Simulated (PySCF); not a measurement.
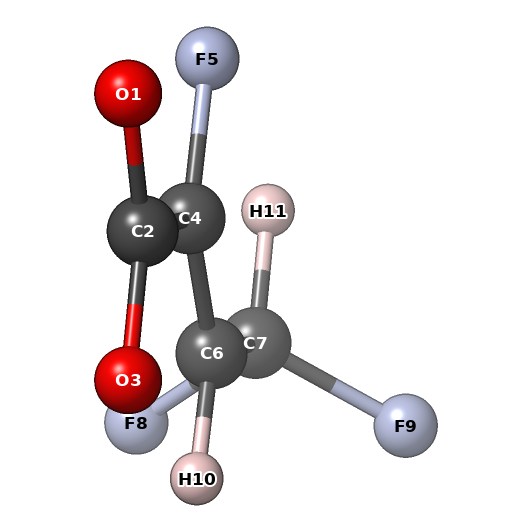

C7 lies behind C6. The molecule seen a little off the C6–C7 bond, C6 in front. Depth is shown by fading: the farther an atom, the more it takes the colour of the background. State: charge −1, singlet. Geometry: an end point of a reaction path computed with GFN2-xTB.

**What is the torsion angle C4–C6–C7–F8? The sign is positive where the front bond must turn clockwise to cover the back bond.**

−122°, anticlinal.

Cost: the PBE0/pcSseg-1 NMR shielding run behind this (11 atoms in its input) needed 32 s of wall time on one thread of Arm Neoverse N1, with a peak memory of 0.73 GiB. The host was shared, so the time is rough.
